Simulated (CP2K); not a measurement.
**C3H8O2 (1,3-propanediol): a chain of runs**

Wanted: energy and forces (revPBE/def2-SVP), then energy and forces (revPBE/def2-SVPD), then energy and gradient (revPBE/def2-TZVP), then energy and gradient (revPBE/def2-TZVPD), then energy and gradient (revPBE/def2-QZVP) of C3H8O2 (1,3-propanediol). 

The results are computed with CP2K 2026.2.

### 1 The molecule

C3H8O2 has 13 atoms, charge 0, and is taken as a singlet. SMILES: `OCCCO`. Geometry: relaxed at GFN2-xTB. This is one conformer, not always the lowest.

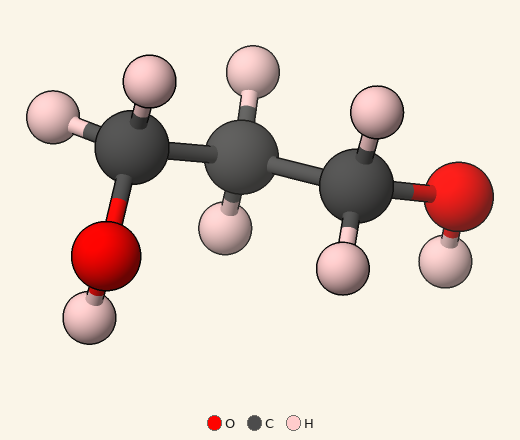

The structure, seen from a chosen angle (oxygen red, carbon dark grey, hydrogen pink).

### 2 Energy and forces at revPBE/def2-SVP (run 1)

molecule.xyz

```xyz
13

O     -1.686840    -0.003620     1.167500
C     -0.315640    -0.267940     1.344740
C      0.546790     0.257780     0.196330
C      0.190180    -0.422220    -1.128360
O      0.958040     0.052040    -2.209280
H     -1.814610     0.950290     1.111830
H      0.037240     0.160810     2.294080
H     -0.236580    -1.355410     1.405270
H      1.598340     0.079300     0.424730
H      0.400650     1.339560     0.098780
H     -0.883170    -0.296510    -1.326990
H      0.404470    -1.491240    -1.065810
H      0.801110     0.997160    -2.312800
```

run.inp

```
&GLOBAL
 PROJECT run
 RUN_TYPE ENERGY_FORCE
 PRINT_LEVEL MEDIUM
&END GLOBAL

&FORCE_EVAL
 METHOD QUICKSTEP
 &DFT
  BASIS_SET_FILE_NAME ./def2_svp.basis
  POTENTIAL_FILE_NAME POTENTIAL
  CHARGE 0
  MULTIPLICITY 1
  &QS
   METHOD GAPW
   EPS_DEFAULT 1.0E-10
  &END QS
  &MGRID
   CUTOFF 280
   REL_CUTOFF 50
   NGRIDS 4
  &END MGRID
  &POISSON
   PERIODIC NONE
   POISSON_SOLVER MULTIPOLE
  &END POISSON
  &SCF
   SCF_GUESS ATOMIC
   EPS_SCF 1.0E-06
   MAX_SCF 40
   &OT ON
    MINIMIZER CG
    PRECONDITIONER FULL_ALL
   &END OT
   &OUTER_SCF
    EPS_SCF 1.0E-06
    MAX_SCF 8
   &END OUTER_SCF
  &END SCF
  &XC
   &XC_FUNCTIONAL
    &PBE
     PARAMETRIZATION REVPBE
    &END PBE
   &END XC_FUNCTIONAL
  &END XC
  &PRINT
   &MOMENTS
    PERIODIC F
    REFERENCE COM
    MAX_MOMENT 1
   &END MOMENTS
   &MO_CUBES
    NLUMO 1
    NHOMO -1
    WRITE_CUBE F
   &END MO_CUBES
   &HIRSHFELD OFF
   &END HIRSHFELD
  &END PRINT
 &END DFT
 &SUBSYS
  &CELL
   ABC [angstrom] 11.6 11 12.8
   PERIODIC NONE
  &END CELL
  &TOPOLOGY
   COORD_FILE_NAME molecule.xyz
   COORD_FILE_FORMAT XYZ
   &CENTER_COORDINATES
   &END CENTER_COORDINATES
  &END TOPOLOGY
  &KIND O
   BASIS_SET def2-SVP
   POTENTIAL ALL
  &END KIND
  &KIND C
   BASIS_SET def2-SVP
   POTENTIAL ALL
  &END KIND
  &KIND H
   BASIS_SET def2-SVP
   POTENTIAL ALL
  &END KIND
 &END SUBSYS
 &PRINT
  &FORCES ON
  &END FORCES
 &END PRINT
&END FORCE_EVAL
```

The run is started by

```bash
$ OMP_NUM_THREADS=2 cp2k.psmp -i run.inp -o run.out
```

Standard output, cut to the lines that bear on the results:

```text
CP2K| version string:                                       CP2K version 2026.2
[...]
 GLOBAL| Method name                                                        CP2K
[...]
 GLOBAL| Run type                                                   ENERGY_FORCE
[...]
 DFT| Spin restricted Kohn-Sham (RKS) calculation                            RKS
 DFT| Multiplicity                                                             1
[...]
 DFT| Charge                                                                   0
[...]
 FUNCTIONAL| PBE:
 QS| Method:                                                                GAPW
[...]
 QS| Density cutoff [a.u.]:                                                140.0
[...]
 QS| Relative density cutoff [a.u.]:                                        25.0
[...]
                             - Atoms:                                         13
[...]
                             - Spherical basis functions:                    110
[...]
 Number of electrons:                                                         42
[...]
     1 OT CG       0.15E+00    0.9     0.38800990      -250.8979313535 -2.51E+02
[...]
     6 OT CG       0.15E+00    0.9     0.00000040      -269.2701198158 -5.97E-10
  *** SCF run converged in     6 steps ***
[...]
  Overlap energy of the core charge distribution:               0.00000488043137
  Self energy of the core charge distribution:               -244.44227198384587
  Core Hamiltonian energy:                                    -30.32988543643289
  Hartree energy:                                              81.55905894374698
  Exchange-correlation energy:                                -16.23220774742838
[...]
  Dipole moment [Debye]
    X=  0.7114133E-01 Y=  0.2065881E+01 Z=  0.8660602E+00  Total=      2.2412016
[...]
 WARNING : did not converge in ot_eigensolver
 number of iterations          299  exceeded maximum
 current gradient / target gradient   8.5577116777092388E-005  /    1.0000000000000001E-005
[...]
 HOMO - LUMO gap [eV] :    6.153341
[...]
 ENERGY| Total FORCE_EVAL ( QS ) energy [hartree]           -269.270119815822909
 FORCES| Atomic forces [hartree/bohr]
 FORCES|   Atom     x               y               z               |f|
 FORCES|      1 -1.60115768E-02 -1.04155903E-02 -2.16591719E-03   1.92235873E-02
 FORCES|      2  6.06054291E-04  1.26888721E-02 -2.82305166E-03   1.30132393E-02
 FORCES|      3 -1.03153794E-02 -1.50928851E-02 -7.16016504E-04   1.82952156E-02
 FORCES|      4  4.75537184E-03  1.33003939E-02 -9.99372392E-04   1.41602537E-02
 FORCES|      5  1.26577953E-02 -7.91218003E-03 -1.15044783E-02   1.88460976E-02
 FORCES|      6  3.71374250E-04  1.02645481E-02  2.10658654E-04   1.02734241E-02
 FORCES|      7  6.26208877E-03  1.29399232E-03  1.09570621E-02   1.26864251E-02
 FORCES|      8  3.06824223E-03 -1.20347759E-02  2.58474402E-03   1.26858521E-02
 FORCES|      9  1.35786368E-02 -5.24674148E-05  1.70423737E-03   1.36852678E-02
 FORCES|     10 -1.15831173E-04  1.24791621E-02 -1.76747393E-04   1.24809512E-02
 FORCES|     11 -1.16903583E-02 -1.69566334E-03  1.04934905E-03   1.18592109E-02
 FORCES|     12  1.65750203E-04 -1.24897639E-02  1.74002077E-03   1.26114768E-02
 FORCES|     13 -3.41454698E-03  9.76954430E-03  1.70777870E-04   1.03504730E-02
[...]
```

Run time: 71 s. Hardware: 2 threads of Arm Neoverse V1, shared host; peak memory 0.88 GiB.

### 3 Energy and forces at revPBE/def2-SVPD (run 2)

molecule.xyz is that of step 2.

gas.inp

```
&GLOBAL
    PROJECT_NAME gas
    RUN_TYPE ENERGY_FORCE
    PRINT_LEVEL MEDIUM
&END GLOBAL
&FORCE_EVAL
    METHOD QUICKSTEP
    &DFT
        BASIS_SET_FILE_NAME ./def2_svpd.basis
        POTENTIAL_FILE_NAME POTENTIAL
        &QS
            METHOD GAPW
            EPS_DEFAULT 1.0E-10
        &END QS
        &MGRID
            CUTOFF 280
            REL_CUTOFF 50
            NGRIDS 4
        &END MGRID
        &POISSON
            PERIODIC NONE
            POISSON_SOLVER MULTIPOLE
        &END POISSON
        &SCF
            SCF_GUESS ATOMIC
            EPS_SCF 1.0E-06
            MAX_SCF 40
            &OT
                MINIMIZER CG
                PRECONDITIONER FULL_ALL
            &END OT
            &OUTER_SCF
                EPS_SCF 1.0E-06
                MAX_SCF 8
            &END OUTER_SCF
        &END SCF
        &XC
            &XC_FUNCTIONAL
                &PBE
                    PARAMETRIZATION REVPBE
                &END PBE
            &END XC_FUNCTIONAL
        &END XC
        &PRINT
            &MOMENTS
                PERIODIC F
                REFERENCE COM
                MAX_MOMENT 1
            &END MOMENTS
            &MO_CUBES
                NLUMO 1
                NHOMO -1
                WRITE_CUBE F
            &END MO_CUBES
            &HIRSHFELD OFF
            &END HIRSHFELD
        &END PRINT
    &END DFT
    &SUBSYS
        &CELL
            ABC 11.6 11 12.8
            PERIODIC NONE
        &END CELL
        &TOPOLOGY
            COORD_FILE_NAME molecule.xyz
            COORD_FILE_FORMAT XYZ
            &CENTER_COORDINATES
            &END CENTER_COORDINATES
        &END TOPOLOGY
        &KIND O
            BASIS_SET def2-SVPD
            POTENTIAL ALL
        &END KIND
        &KIND C
            BASIS_SET def2-SVPD
            POTENTIAL ALL
        &END KIND
        &KIND H
            BASIS_SET def2-SVPD
            POTENTIAL ALL
        &END KIND
    &END SUBSYS
    &PRINT
        &FORCES ON
        &END FORCES
    &END PRINT
&END FORCE_EVAL
```

The run is started by

```bash
$ OMP_NUM_THREADS=2 cp2k.psmp -i gas.inp -o gas.out
```

Standard output, cut to the lines that bear on the results:

```text
CP2K| version string:                                       CP2K version 2026.2
[...]
 GLOBAL| Method name                                                        CP2K
[...]
 GLOBAL| Run type                                                   ENERGY_FORCE
[...]
 DFT| Spin restricted Kohn-Sham (RKS) calculation                            RKS
 DFT| Multiplicity                                                             1
[...]
 DFT| Charge                                                                   0
[...]
 FUNCTIONAL| PBE:
 QS| Method:                                                                GAPW
[...]
 QS| Density cutoff [a.u.]:                                                140.0
[...]
 QS| Relative density cutoff [a.u.]:                                        25.0
[...]
                             - Atoms:                                         13
[...]
                             - Spherical basis functions:                    170
[...]
 Number of electrons:                                                         42
[...]
     1 OT CG       0.15E+00    1.0     0.37807937      -244.4562130083 -2.44E+02
[...]
     7 OT CG       0.18E+00    1.1     0.00000058      -269.3036947579 -2.54E-09
  *** SCF run converged in     7 steps ***
[...]
  Overlap energy of the core charge distribution:               0.00000488043137
  Self energy of the core charge distribution:               -244.44227198384587
  Core Hamiltonian energy:                                    -30.42709375131060
  Hartree energy:                                              81.56617410512665
  Exchange-correlation energy:                                -16.17877681167857
[...]
  Dipole moment [Debye]
    X=  0.1830406E+00 Y=  0.1953246E+01 Z=  0.1042852E+01  Total=      2.2217594
[...]
 WARNING : did not converge in ot_eigensolver
 number of iterations          299  exceeded maximum
 current gradient / target gradient   3.0423013766580145E-004  /    1.0000000000000001E-005
[...]
 HOMO - LUMO gap [eV] :    5.619339
[...]
 ENERGY| Total FORCE_EVAL ( QS ) energy [hartree]           -269.303694757997107
[...]
```

Run time: 83 s. Hardware: 2 threads of Arm Neoverse V1, shared host; peak memory 0.89 GiB.

Runs 3 to 4 aren't shown in full; the table further down has their settings and results.

### 4 Energy and gradient at revPBE/def2-QZVP (run 5)

molecule.xyz is that of step 3.

molecule.inp

```
&global
 project molecule
 run_type ENERGY_FORCE
 print_level MEDIUM
&end global
&force_eval
 method QS
 &dft
  basis_set_file_name ./def2_qzvp.basis
  potential_file_name POTENTIAL
  ! Quickstep
  &qs
   method GAPW
   eps_default 1.0E-10
  &end qs
  ! plane-wave cutoff in Ry
  &mgrid
   cutoff 280
   rel_cutoff 50
   ngrids 4
  &end mgrid
  ! cluster boundary conditions
  &poisson
   periodic NONE
   poisson_solver MULTIPOLE
  &end poisson
  ! SCF settings
  &scf
   scf_guess ATOMIC
   eps_scf 1.0E-06
   max_scf 40
   &ot
    minimizer CG
    preconditioner FULL_ALL
   &end ot
   &outer_scf
    eps_scf 1.0E-06
    max_scf 8
   &end outer_scf
  &end scf
  &xc
   &xc_functional
    &pbe
     parametrization REVPBE
    &end pbe
   &end xc_functional
  &end xc
  ! extra output
  &print
   &moments
    periodic F
    reference COM
    max_moment 1
   &end moments
   &mo_cubes
    nlumo 1
    nhomo -1
    write_cube F
   &end mo_cubes
   &hirshfeld OFF
   &end hirshfeld
  &end print
 &end dft
 ! atoms, cell and kinds
 &subsys
  &cell
   abc 11.6 11 12.8
   periodic NONE
  &end cell
  &topology
   coord_file_name molecule.xyz
   coord_file_format XYZ
   &center_coordinates
   &end center_coordinates
  &end topology
  &kind O
   basis_set def2-QZVP
   potential ALL
  &end kind
  &kind C
   basis_set def2-QZVP
   potential ALL
  &end kind
  &kind H
   basis_set def2-QZVP
   potential ALL
  &end kind
 &end subsys
 &print
  &forces ON
  &end forces
 &end print
&end force_eval
```

The run is started by

```bash
$ OMP_NUM_THREADS=2 cp2k.psmp -i molecule.inp > molecule.out 2>&1
```

Standard output, cut to the lines that bear on the results:

```text
CP2K| version string:                                       CP2K version 2026.2
[...]
 GLOBAL| Method name                                                        CP2K
[...]
 GLOBAL| Run type                                                   ENERGY_FORCE
[...]
 DFT| Spin restricted Kohn-Sham (RKS) calculation                            RKS
 DFT| Multiplicity                                                             1
[...]
 DFT| Charge                                                                   0
[...]
 FUNCTIONAL| PBE:
 QS| Method:                                                                GAPW
[...]
 QS| Density cutoff [a.u.]:                                                140.0
[...]
 QS| Relative density cutoff [a.u.]:                                        25.0
[...]
                             - Atoms:                                         13
[...]
                             - Spherical basis functions:                    525
[...]
 Number of electrons:                                                         42
[...]
     1 OT CG       0.15E+00    1.5     0.08220237      -259.7804597127 -2.60E+02
[...]
     2 OT CG       0.23E+00    1.6     0.00000034      -269.6082925837 -2.39E-09
  *** SCF run converged in     2 steps ***
[...]
  Overlap energy of the core charge distribution:               0.00000488043137
  Self energy of the core charge distribution:               -244.44227198384587
  Core Hamiltonian energy:                                    -30.42363767969293
  Hartree energy:                                              78.02261528181447
  Exchange-correlation energy:                                -14.64185097637352
[...]
  Dipole moment [Debye]
    X=  0.1449687E+00 Y=  0.1947212E+01 Z=  0.9681709E+00  Total=      2.1794504
[...]
 WARNING : did not converge in ot_eigensolver
 number of iterations          299  exceeded maximum
 current gradient / target gradient   6.1520475966734352E-004  /    1.0000000000000001E-005
[...]
 HOMO - LUMO gap [eV] :    5.624407
[...]
 ENERGY| Total FORCE_EVAL ( QS ) energy [hartree]           -269.608292583621733
[...]
```

Run time: 1.8 min. Hardware: 2 threads of Arm Neoverse V1, shared host; peak memory 0.97 GiB.

### 5 All runs side by side

```tsv
run	level	energy (Eh)	dipole moment (D)	HOMO energy (eV)	LUMO energy (eV)	wall time
1	revPBE/def2-SVP	-269.270120	2.24	-5.47	0.68	71 s
2	revPBE/def2-SVPD	-269.303695	2.22	-5.95	-0.33	83 s
3	revPBE/def2-TZVP	-269.585439	2.24	-5.78	0.11	56 s
4	revPBE/def2-TZVPD	-269.589193	2.17	-5.89	-0.57	92 s
5	revPBE/def2-QZVP	-269.608293	2.18	-5.87	-0.24	1.8 min
```

Convergence of the dipole moment of singlet C3H8O2 with the basis set, against the last point:

```tsv
basis set	from the last (D)	wall time
def2-SVP	+0.0618	71 s
def2-SVPD	+0.0423	83 s
def2-TZVP	+0.0640	56 s
def2-TZVPD	-0.0099	92 s
def2-QZVP	+0.0000	1.8 min
```

Convergence of the HOMO energy of singlet C3H8O2 with the basis set, against the last point:

```tsv
basis set	from the last (eV)	wall time
def2-SVP	+0.3988	71 s
def2-SVPD	-0.0769	83 s
def2-TZVP	+0.0877	56 s
def2-TZVPD	-0.0214	92 s
def2-QZVP	+0.0000	1.8 min
```

### 6 Outcome

```
                                         quantity          value
            run 5, revPBE/def2-QZVP: total energy  -269.60829 Eh
           run 5, revPBE/def2-QZVP: dipole moment         2.18 D
             run 5, revPBE/def2-QZVP: HOMO energy       -5.87 eV
             run 5, revPBE/def2-QZVP: LUMO energy       -0.24 eV
           run 5, revPBE/def2-QZVP: HOMO–LUMO gap        5.62 eV
run 5, revPBE/def2-QZVP: largest force on an atom     1.049 eV/Å
```

What this shows: For the dipole moment of singlet C3H8O2 to stay within 0.05 D of the last point, def2-TZVPD is the first point of the series from which all later ones do (92 s against 1.8 min). For the dipole moment of singlet C3H8O2 to stay within 0.01 D of the last point, def2-TZVPD is the first point of the series from which all later ones do (92 s against 1.8 min). For the HOMO energy of singlet C3H8O2 to stay within 0.1 eV of the last point, def2-SVPD is the first point of the series from which all later ones do (83 s against 1.8 min). The dipole moment (its size) runs from 2.17 D (revPBE/def2-TZVPD) to 2.24 D (revPBE/def2-TZVP). The HOMO–LUMO gap runs from 5.32 eV (revPBE/def2-TZVPD) to 6.15 eV (revPBE/def2-SVP). All runs together took 6.8 min, the longest 1.8 min.
